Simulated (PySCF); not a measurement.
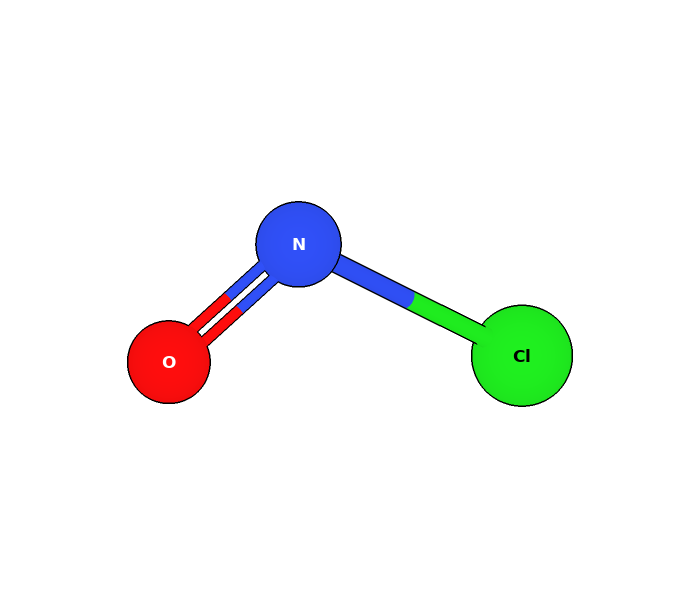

A ball-and-stick model of a molecule. Multiple sticks mark multiple bonds (one Kekulé form).

Computed geometry: PBE0-D3(BJ)/def2-SVP optimisation. No frequency run is at hand to confirm it as a minimum.

> Which formula does it have?

NClO, 3 atoms: 1 nitrogen, 1 chlorine and 1 oxygen.

> Which point group does it belong to?

Cs.

The parts below concern this one geometry. Atoms keep their numbers from picture to picture.

Shape

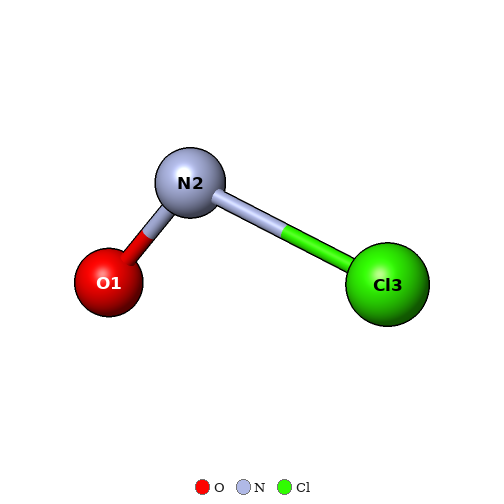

No frequency run is at hand to confirm it as a minimum.

Which atoms are bonded, and how long are the bonds?

```tsv
bond	length (Å)	order
O1–N2	1.130	double
N2–Cl3	1.961	single
```

Quadrupole coupling

No frequency run is at hand to confirm it as a minimum. Electric field gradients from the ground-state density, PBE0/pcSseg-1 in cyclohexane (IEF-PCM) (PySCF 2.14.0), non-relativistic apart from any core potentials.

Give the largest field-gradient component, the quadrupole coupling constant and the asymmetry for 17O at O1 (Q = −25.6 mb), 14N at N2 (Q = 20.44 mb), 35Cl at Cl3 (Q = −81.7 mb).

| atom | V_zz (a.u.) | e²qQ/h (MHz) | η |
| --- | --- | --- | --- |
| O1 | −1.646 | 9.90 | 0.56 |
| N2 | −1.232 | −5.92 | 0.34 |
| Cl3 | 2.952 | −56.7 | 0.39 |

Core levels

No frequency run is at hand to confirm it as a minimum. Level of theory: delta-SCF UKS SCAN, pcX-2 on the ionised atom, pcseg-1 elsewhere, spin-free X2C (PySCF 2.14.0).

Give the core-electron binding energies (to vacuum; p and d levels without spin–orbit splitting) of O1 1s, N2 1s, Cl3 1s, Cl3 2p.

```
atom  level  binding energy (eV)
  O1     1s                542.7
  N2     1s                411.3
 Cl3     1s               2828.3
 Cl3     2p                206.3
```

Levels of theory compared

No frequency run is at hand to confirm it as a minimum. Program: PySCF 2.14.0.

Compare HOMO–LUMO gap (eV), HOMO energy (eV) at these levels: B97-2/pcSseg-2; BHandHLYP/aug-pcX-1 (pcseg-1 on H) (def2-SVPD on Cl); PBE0/pcSseg-1; PBE0/pcSseg-1 in cyclohexane (IEF-PCM); PBE0/pcSseg-1 in methanol (IEF-PCM); ωB97X-D/def2-SVPD; ωB97X-D/def2-SVPD in cyclohexane (IEF-PCM).

```json
{"level": "B97-2/pcSseg-2", "HOMO–LUMO gap (eV)": "4.55", "HOMO energy (eV)": "−8.44"}
{"level": "BHandHLYP/aug-pcX-1 (pcseg-1 on H) (def2-SVPD on Cl)", "HOMO–LUMO gap (eV)": "7.44", "HOMO energy (eV)": "−10.00"}
{"level": "PBE0/pcSseg-1", "HOMO–LUMO gap (eV)": "4.90", "HOMO energy (eV)": "−8.70"}
{"level": "PBE0/pcSseg-1 in cyclohexane (IEF-PCM)", "HOMO–LUMO gap (eV)": "4.96", "HOMO energy (eV)": "−8.66"}
{"level": "PBE0/pcSseg-1 in methanol (IEF-PCM)", "HOMO–LUMO gap (eV)": "5.04", "HOMO energy (eV)": "−8.63"}
{"level": "ωB97X-D/def2-SVPD", "HOMO–LUMO gap (eV)": "8.60", "HOMO energy (eV)": "−10.60"}
{"level": "ωB97X-D/def2-SVPD in cyclohexane (IEF-PCM)", "HOMO–LUMO gap (eV)": "8.65", "HOMO energy (eV)": "−10.57"}
```

Timing: 9 timed runs behind this (inputs of 3 atoms) took 1 to 11 s of wall time each (median 2.5 s), on one thread of Arm Neoverse V2. For example: PBE0/pcSseg-1 NMR shielding (3 runs), 1 to 2.5 s each; PBE0-D3(BJ)/def2-SVP geometry optimisation, 2.5 s; B97-2/pcSseg-2 NMR shielding, 2.6 s; TDDFT wB97X-D/def2-SVPD (2 runs), 1.8 to 11 s each. This isn't a like-for-like benchmark. The hosts were shared with other jobs, which can slow a run.
